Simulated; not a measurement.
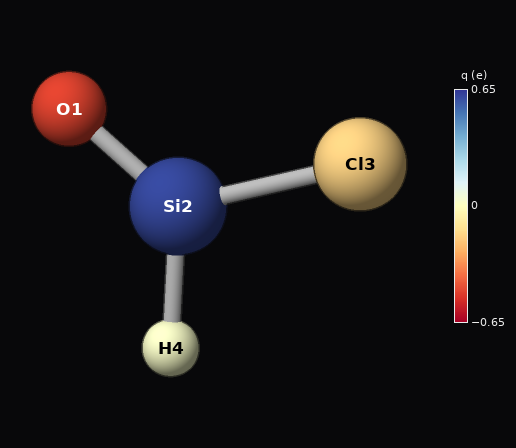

Atoms are coloured by their Mulliken charges. The geometry was computed by an optimisation with PBE0-D4/def2-TZVP. No frequency run is at hand to confirm it as a minimum. Method: RKS PBE0-D4/def2-TZVP.

Give the Mulliken charges atom by atom.

```csv
atom,value (e)
O1,−0.47
Si2,0.61
Cl3,−0.16
H4,0.02
```

Mulliken values depend strongly on the basis set and can even reverse the polarity of a bond.

The PBE0-D4/def2-TZVP run behind this (4 atoms in its input) needed 8 s of wall time on 2 threads of Arm Neoverse V1. The host was shared, so the time is rough. The program was a development build.
